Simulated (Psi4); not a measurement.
## Property calculation of AlO

- system: AlO (oxoaluminum), multiplicity 2
- method: B3LYP/def2-QZVPD, UKS (Psi4 1.11)

The geometry comes from this level: GFN2-xTB.

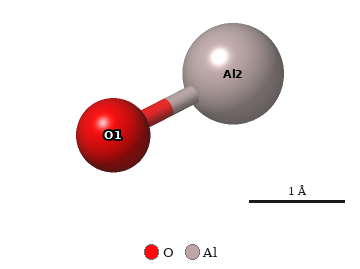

Fig. 1: The structure as given in the input (ball-and-stick view, seen at an oblique angle; atoms are numbered from 1 in the order of the input). Sticks mark near contacts. Bond lengths as drawn: Al–O 1.57 Å.

### Input file (job.py)
```python
import psi4

psi4.set_memory('1600 MB')
psi4.set_num_threads(1)
psi4.core.set_output_file('alo.out', False)

m = psi4.geometry("""
0 2
O      0.000000     0.000000     0.000000
Al     0.000000     0.000000     1.570050
units angstrom
symmetry c1
""")

psi4.set_options({
    'basis': 'def2-QZVPD',
    'reference': 'uks',
    'puream': True,
    'scf_type': 'pk',
    'dft_radial_points': 99,
    'dft_spherical_points': 590,
    'maxiter': 150,
})

energy_value, wavefunction = psi4.energy('b3lyp', return_wfn=True)
psi4.oeprop(wavefunction, 'DIPOLE', 'QUADRUPOLE', 'MULLIKEN_CHARGES', 'LOWDIN_CHARGES')
print(f'total energy {energy_value:.8f} hartree = {energy_value * 27.211386:.5f} eV')
for k, v in sorted(psi4.core.scalar_variables().items()):
    print(f'{k:45s} {v:18.10f}')
```

Run as:
```bash
python job.py
```

### The program's output
```
=> Loading Basis Set <=

    Name: DEF2-QZVPD
    Role: ORBITAL
    Keyword: BASIS

         ---------------------------------------------------------
                                   SCF
                              UKS Reference
                        1 Threads,   1525 MiB Core
         ---------------------------------------------------------

  ==> Geometry <==

    Molecular point group: c1
    Full point group: C_inf_v

    Geometry (in Angstrom), charge = 0, multiplicity = 2:

       Center              X                  Y                   Z               Mass
    ------------   -----------------  -----------------  -----------------  -----------------
         O            0.000000000000     0.000000000000    -0.985711045572    15.994914619570
         AL           0.000000000000     0.000000000000     0.584338954428    26.981538530000

  Running in c1 symmetry.

  Rotational constants: A = ************  B =      0.68101  C =      0.68101 [cm^-1]
  Rotational constants: A = ************  B =  20416.07097  C =  20416.07097 [MHz]
  Nuclear repulsion =   35.052660685761602

  Charge       = 0
  Multiplicity = 2
  Electrons    = 21
  Nalpha       = 11
  Nbeta        = 10

  ==> Algorithm <==

  SCF Algorithm Type is PK.
  DIIS enabled.
  MOM disabled.
  Fractional occupation disabled.
  Guess Type is SAD.
  Energy threshold   = 1.00e-06
  Density threshold  = 1.00e-06
  Integral threshold = 1.00e-12

  ==> Primary Basis <==

  Basis Set: DEF2-QZVPD
    Blend: DEF2-QZVPD
    Number of shells: 44
    Number of basis functions: 142
    Number of Cartesian functions: 175
    Spherical Harmonics?: true
    Max angular momentum: 4

  ==> DFT Potential <==

   => LibXC <=

    Version 7.1.2

   => Composite Functional: B3LYP <=

    B3LYP Hyb-GGA Exchange-Correlation Functional

    Deriv               =              1
    GGA                 =           TRUE
    Meta                =          FALSE

    Exchange Hybrid     =           TRUE
    MP2 Hybrid          =          FALSE

   => Exchange Functionals <=

    0.0800   Slater exchange
    0.7200         Becke 88

   => Exact (HF) Exchange <=

    0.2000               HF

   => Correlation Functionals <=

    0.1900   Vosko, Wilk & Nusair (VWN5_RPA)
    0.8100   Lee, Yang & Parr

   => LibXC Density Thresholds  <==

    XC_HYB_GGA_XC_B3LYP:  1.00E-15

   => Molecular Quadrature <=

    Radial Scheme          =       TREUTLER
    Pruning Scheme         =           NONE
    Nuclear Scheme         =       TREUTLER

    Blocking Scheme        =         OCTREE
    BS radius alpha        =              1
    Pruning alpha          =              1
    Radial Points          =             99
    Spherical Points       =            590
    Total Points           =         114229
    Total Blocks           =            961
    Max Points             =            256
    Max Functions          =            140
    Weights Tolerance      =       1.00E-15

  ==> Integral Setup <==

  Using in-core PK algorithm.
   Calculation information:
      Number of atoms:                   2
      Number of AO shells:              44
      Number of primitives:             75
      Number of atomic orbitals:       175
      Number of basis functions:       142

      Integral cutoff                 1.00e-12
      Number of threads:                 1

  Performing in-core PK
  Using 103093562 doubles for integral storage.
  We computed 474071 shell quartets total.
  Whereas there are 490545 unique shell quartets.

  ==> DiskJK: Disk-Based J/K Matrices <==

    J tasked:                  Yes
    K tasked:                  Yes
    wK tasked:                  No
    Memory [MiB]:             1029
    Schwarz Cutoff:          1E-12

  Cached 25.1% of DFT collocation blocks in 0.107 [GiB].

  Minimum eigenvalue in the overlap matrix is 8.8101393780E-05.
  Reciprocal condition number of the overlap matrix is 1.4405113553E-05.
    Using symmetric orthogonalization.

  ==> Pre-Iterations <==

  SCF Guess: Superposition of Atomic Densities via on-the-fly atomic UHF (no occupation information).

   -------------------------
    Irrep   Nso     Nmo
   -------------------------
     A        142     142
   -------------------------
    Total     142     142
   -------------------------

  ==> Iterations <==

                        Total Energy        Delta E     RMS |[F,P]|

   @UKS iter SAD:  -317.07972380808610   -3.17080e+02   0.00000e+00
   @UKS iter   1:  -317.18746895251900   -1.07745e-01   7.67670e-03 ADIIS/DIIS
   @UKS iter   2:  -309.71060525068845    7.47686e+00   1.70548e-02 ADIIS/DIIS
   @UKS iter   3:  -317.54548693276018   -7.83488e+00   3.19562e-03 ADIIS/DIIS
   @UKS iter   4:  -317.67998795379816   -1.34501e-01   8.55754e-04 ADIIS/DIIS
   @UKS iter   5:  -317.68420774302558   -4.21979e-03   3.24181e-04 ADIIS/DIIS
   @UKS iter   6:  -317.68447495290116   -2.67210e-04   3.32775e-04 ADIIS/DIIS
   @UKS iter   7:  -317.68514018318615   -6.65230e-04   2.37546e-04 ADIIS/DIIS
   @UKS iter   8:  -317.68571860822340   -5.78425e-04   4.45721e-05 DIIS
   @UKS iter   9:  -317.68573746295789   -1.88547e-05   1.18322e-05 DIIS
   @UKS iter  10:  -317.68573914412229   -1.68116e-06   2.00557e-06 DIIS
   @UKS iter  11:  -317.68573921865072   -7.45284e-08   1.14075e-06 DIIS
   @UKS iter  12:  -317.68573923642379   -1.77731e-08   1.68833e-07 DIIS
  Energy and wave function converged.

  ==> Post-Iterations <==

   Electrons on quadrature grid:
      Nalpha   =   10.9999999311 ; deviation = -6.889e-08
      Nbeta    =    9.9999999352 ; deviation = -6.476e-08
      Ntotal   =   20.9999998663 ; deviation = -1.337e-07

   @Spin Contamination Metric:   7.345908891E-03
   @S^2 Expected:                7.500000000E-01
   @S^2 Observed:                7.573459089E-01
   @S   Expected:                5.000000000E-01
   @S   Observed:                5.000000000E-01

    Orbital Energies [Eh]
    ---------------------

    Alpha Occupied:

       1A    -56.045719     2A    -19.092273     3A     -4.150098
       4A     -2.702296     5A     -2.702296     6A     -2.701765
       7A     -0.897896     8A     -0.378781     9A     -0.296900
      10A     -0.296900    11A     -0.275707

    Alpha Virtual:

      12A     -0.060216    13A     -0.060216    14A     -0.002180
      15A      0.004016    16A      0.051706    17A      0.051706
      18A      0.060025    19A      0.060025    20A      0.064626
      21A      0.079058    22A      0.079058    23A      0.092223
      24A      0.136655    25A      0.151840    26A      0.151840
      27A      0.159823    28A      0.169363    29A      0.169363
      30A      0.205552    31A      0.205552    32A      0.231471
      33A      0.318503    34A      0.369396    35A      0.369396
      36A      0.402912    37A      0.402912    38A      0.438548
      39A      0.459376    40A      0.459376    41A      0.469219
      42A      0.469219    43A      0.495131    44A      0.495131
      45A      0.527862    46A      0.540414    47A      0.540414
      48A      0.574193    49A      0.581995    50A      0.581995
      51A      0.587508    52A      0.587508    53A      0.649294
      54A      0.778529    55A      0.778529    56A      0.786454
      57A      0.927207    58A      1.136920    59A      1.249012
      60A      1.249012    61A      1.280965    62A      1.280965
      63A      1.315914    64A      1.346041    65A      1.346041
      66A      1.457530    67A      1.457530    68A      1.498482
      69A      1.498482    70A      1.548437    71A      1.548437
      72A      1.548658    73A      1.548658    74A      1.554409
      75A      1.554409    76A      1.581517    77A      1.596710
      78A      1.596710    79A      1.729136    80A      1.804472
      81A      1.804472    82A      1.810801    83A      1.810801
      84A      1.987543    85A      1.987543    86A      2.055158
      87A      2.324889    88A      2.370507    89A      2.370507
      90A      2.572681    91A      3.241931    92A      3.241931
      93A      3.336951    94A      3.563243    95A      3.563243
      96A      3.657219    97A      3.741220    98A      3.741220
      99A      4.080792   100A      4.080792   101A      4.097479
     102A      4.300145   103A      4.300145   104A      4.318621
     105A      4.318621   106A      4.810797   107A      4.844112
     108A      4.844112   109A      5.217037   110A      5.234997
     111A      5.234997   112A      6.113138   113A      7.431769
     114A      7.431769   115A      8.228570   116A      8.903269
     117A      8.903269   118A      8.910548   119A      8.910556
     120A      8.926891   121A      8.926892   122A      9.008695
     123A      9.008695   124A      9.013599   125A     10.999175
     126A     10.999175   127A     11.184210   128A     11.184212
     129A     11.513756   130A     11.513756   131A     11.541643
     132A     12.121762   133A     12.121771   134A     12.321266
     135A     12.321266   136A     12.502344   137A     12.705486
     138A     13.703730   139A     45.794604   140A     47.846122
     141A    252.682855   142A    254.177902

    Beta Occupied:

       1A    -56.043219     2A    -19.081519     3A     -4.146807
       4A     -2.700457     5A     -2.700457     6A     -2.694329
       7A     -0.866738     8A     -0.320399     9A     -0.287464
      10A     -0.287464

    Beta Virtual:

      11A     -0.172461    12A     -0.042493    13A     -0.042493
      14A      0.005535    15A      0.009523    16A      0.052527
      17A      0.052527    18A      0.060848    19A      0.060848
      20A      0.066172    21A      0.085118    22A      0.085118
      23A      0.102253    24A      0.145715    25A      0.152642
      26A      0.152642    27A      0.163191    28A      0.174486
      29A      0.174486    30A      0.211389    31A      0.211389
      32A      0.237011    33A      0.326320    34A      0.370771
      35A      0.370771    36A      0.405854    37A      0.405854
      38A      0.446864    39A      0.464111    40A      0.464111
      41A      0.488760    42A      0.488760    43A      0.504863
      44A      0.504863    45A      0.542919    46A      0.542919
      47A      0.545784    48A      0.589910    49A      0.591585
      50A      0.591585    51A      0.595047    52A      0.595047
      53A      0.660699    54A      0.784224    55A      0.784224
      56A      0.789727    57A      0.943586    58A      1.147323
      59A      1.253282    60A      1.253282    61A      1.283742
      62A      1.283742    63A      1.333478    64A      1.356980
      65A      1.356980    66A      1.477258    67A      1.477258
      68A      1.515908    69A      1.515908    70A      1.554580
      71A      1.554580    72A      1.557703    73A      1.557703
      74A      1.567841    75A      1.567841    76A      1.605798
      77A      1.621477    78A      1.621477    79A      1.763865
      80A      1.815509    81A      1.815509    82A      1.832912
      83A      1.832912    84A      1.991832    85A      1.991832
      86A      2.066957    87A      2.345637    88A      2.385099
      89A      2.385099    90A      2.593289    91A      3.243304
      92A      3.243304    93A      3.350636    94A      3.573490
      95A      3.573490    96A      3.669552    97A      3.762678
      98A      3.762678    99A      4.087620   100A      4.087620
     101A      4.121424   102A      4.302884   103A      4.302884
     104A      4.339259   105A      4.339259   106A      4.842791
     107A      4.855983   108A      4.855983   109A      5.234807
     110A      5.241811   111A      5.241811   112A      6.141447
     113A      7.435293   114A      7.435293   115A      8.238042
     116A      8.911851   117A      8.911859   118A      8.916803
     119A      8.916803   120A      8.949509   121A      8.949510
     122A      9.036926   123A      9.036926   124A      9.044682
     125A     11.003054   126A     11.003054   127A     11.209696
     128A     11.209698   129A     11.553801   130A     11.553801
     131A     11.590228   132A     12.129146   133A     12.129155
     134A     12.361224   135A     12.361224   136A     12.535615
     137A     12.725304   138A     13.725094   139A     45.797975
     140A     47.862048   141A    252.687298   142A    254.180308

    Final Occupation by Irrep:
              A
    DOCC [    10 ]
    SOCC [     1 ]
    NA   [    11 ]
    NB   [    10 ]

  @UKS Final Energy:  -317.68573923642379

   => Energetics <=

    Nuclear Repulsion Energy =             35.0526606857616017
    One-Electron Energy =                -511.0891510756835032
    Two-Electron Energy =                 180.3346439860223995
    DFT Exchange-Correlation Energy =     -21.9838928325243046
    Empirical Dispersion Energy =           0.0000000000000000
    VV10 Nonlocal Energy =                  0.0000000000000000
    Total Energy =                       -317.6857392364237853

  UHF NO Occupations:
  HONO-2 :    9  A 1.9998565
  HONO-1 :   10  A 1.9967054
  HONO-0 :   11  A 1.0000000
  LUNO+0 :   12  A 0.0032946
  LUNO+1 :   13  A 0.0001435
  LUNO+2 :   14  A 0.0001435
  LUNO+3 :   15  A 0.0000947

Computation Completed

Properties will be evaluated at   0.000000,   0.000000,   0.000000 [a0]

Properties computed using the SCF density matrix

 Multipole Moments:

 ------------------------------------------------------------------------------------
     Multipole            Electronic (a.u.)      Nuclear  (a.u.)        Total (a.u.)
 ------------------------------------------------------------------------------------

 L = 1.  Multiply by 2.5417464519 to convert [e a0] to [Debye]
 Dipole X            :          0.0000000            0.0000000            0.0000000
 Dipole Y            :          0.0000000            0.0000000            0.0000000
 Dipole Z            :          2.2220327           -0.5466637            1.6753690
 Magnitude           :                                                    1.6753690

 ------------------------------------------------------------------------------------

	total time  =         24 seconds =       0.40 minutes

Properties will be evaluated at   0.000000,   0.000000,   0.000000 [a0]
OEProp: No title given, name of density matrix used for the following properties is 'SCF alpha density'

 Multipole Moments:

 ------------------------------------------------------------------------------------
     Multipole            Electronic (a.u.)      Nuclear  (a.u.)        Total (a.u.)
 ------------------------------------------------------------------------------------

 L = 1.  Multiply by 2.5417464519 to convert [e a0] to [Debye]
 Dipole X            :          0.0000000            0.0000000            0.0000000
 Dipole Y            :          0.0000000            0.0000000            0.0000000
 Dipole Z            :          2.2220327           -0.5466637            1.6753690
 Magnitude           :                                                    1.6753690

 L = 2.  Multiply by 1.3450342976 to convert [e a0^2] to [Debye ang]
 Quadrupole XX       :        -11.7824918            0.0000000          -11.7824918
 Quadrupole XY       :         -0.0000000            0.0000000           -0.0000000
 Quadrupole XZ       :         -0.0000000            0.0000000           -0.0000000
 Quadrupole YY       :        -11.7824918            0.0000000          -11.7824918
 Quadrupole YZ       :         -0.0000000            0.0000000           -0.0000000
 Quadrupole ZZ       :        -57.7764252           43.6094377          -14.1669876
 Traceless XX        :         15.3313112          -14.5364792            0.7948319
 Traceless YY        :         15.3313112          -14.5364792            0.7948319
 Traceless ZZ        :        -30.6626223           29.0729584           -1.5896639

 ------------------------------------------------------------------------------------
  Mulliken Charges: (a.u.)
   Center  Symbol    Alpha    Beta     Spin     Total
       1     O     4.50071  4.11100  0.38971 -0.61171
       2    AL     6.49929  5.88900  0.61029  0.61171

   Total alpha = 11.00000, Total beta = 10.00000, Total charge =  0.00000

  Lowdin Charges: (a.u.)
   Center  Symbol    Alpha    Beta     Spin     Total
       1     O     4.31595  3.89854  0.41741 -0.21449
       2    AL     6.68405  6.10146  0.58259  0.21449

  Total alpha = 11.00000, Total beta = 10.00000, Total charge =  0.00000
```

### Standard output
```
total energy -317.68573924 hartree = -8644.66928 eV
CURRENT ENERGY                                   -317.6857392364
CURRENT REFERENCE ENERGY                         -317.6857392364
DD SOLVATION ENERGY                                 0.0000000000
DFT FUNCTIONAL TOTAL ENERGY                      -317.6857392364
DFT TOTAL ENERGY                                 -317.6857392364
DFT VV10 ENERGY                                     0.0000000000
DFT XC ENERGY                                     -21.9838928325
GRID ELECTRONS ALPHA                               10.9999999311
GRID ELECTRONS BETA                                 9.9999999352
GRID ELECTRONS TOTAL                               20.9999998663
NUCLEAR REPULSION ENERGY                           35.0526606858
ONE-ELECTRON ENERGY                              -511.0891510757
PCM POLARIZATION ENERGY                             0.0000000000
PE ENERGY                                           0.0000000000
SCF ITERATION ENERGY                             -317.6857392364
SCF ITERATIONS                                     12.0000000000
SCF TOTAL ENERGY                                 -317.6857392364
TWO-ELECTRON ENERGY                               180.3346439860
XC GRID RADIAL POINTS                              99.0000000000
XC GRID SPHERICAL POINTS                          590.0000000000
XC GRID TOTAL POINTS                           114229.0000000000
```

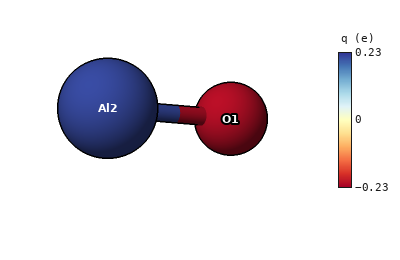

Fig. 2: Löwdin charges, as the colour of each atom (ball-and-stick view, seen at a tilt; atoms are numbered from 1 in the order of the input). By element: O −0.21 and Al +0.21 e.

### Results in brief

| quantity | value |
| --- | --- |
| outcome | converged |
| total energy | −317.685739 hartree |
| basis functions | 142 |
| ⟨S²⟩ | 0.757 |
| dipole moment | 4.26 D |
| hardware | 1 thread of Intel Xeon @ 2.50GHz (Skylake/Cascade Lake), 16 GiB of memory available, shared host |
| wall time | 25 s |
| peak memory | 1.2 GiB |
